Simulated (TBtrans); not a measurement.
# 21 atomic layers of GaSb(001), Sb-terminated, between W(100) leads: one junction, two ways to compute it

The conductance of 21 atomic layers of GaSb(001), Sb-terminated, between W(100) leads, counted for one cell of the surface net, at zero bias, for electrons of each energy, on one geometry (PBE, SIESTA), by DZP basis; SZP basis. SZ, SZP and DZP are atomic-orbital bases of growing size. To fit on one net, parts of the stack are strained in the plane by up to 2.3 %. Spin–orbit coupling is left out. Both spins are treated alike.

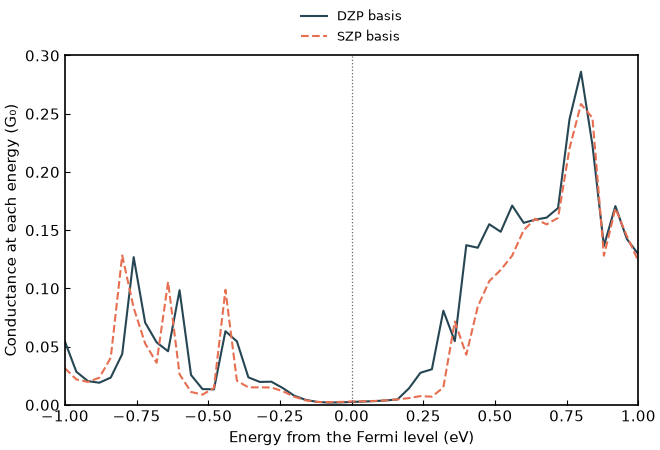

| run | conductance at the Fermi level (G₀ = 2e²/h) |
| --- | --- |
| DZP basis | 0.00250 |
| SZP basis | 0.00289 |

At the Fermi level the conductances lie within 16 % of each other. The largest difference from the first one anywhere in the window is 0.094 G₀. Peaks and dips narrower than the step between energies can be missed or misdrawn. PBE makes the gap of a semiconductor too small, which as a rule lets too much through.

Measured cost of this study's runs, whether or not they are used above (TBtrans, transmission, PBE, Ga10Sb11W26, 47 atoms, k-mesh 6×6×2, transverse mesh 6×6), all on 4 MPI ranks of Arm Neoverse V2, shared host:

| basis | wall time |
| --- | --- |
| DZP | 90 s |
| SZP | 32 s |

Each time is that of one step. Some steps read the files of earlier runs, which need not all be listed here.
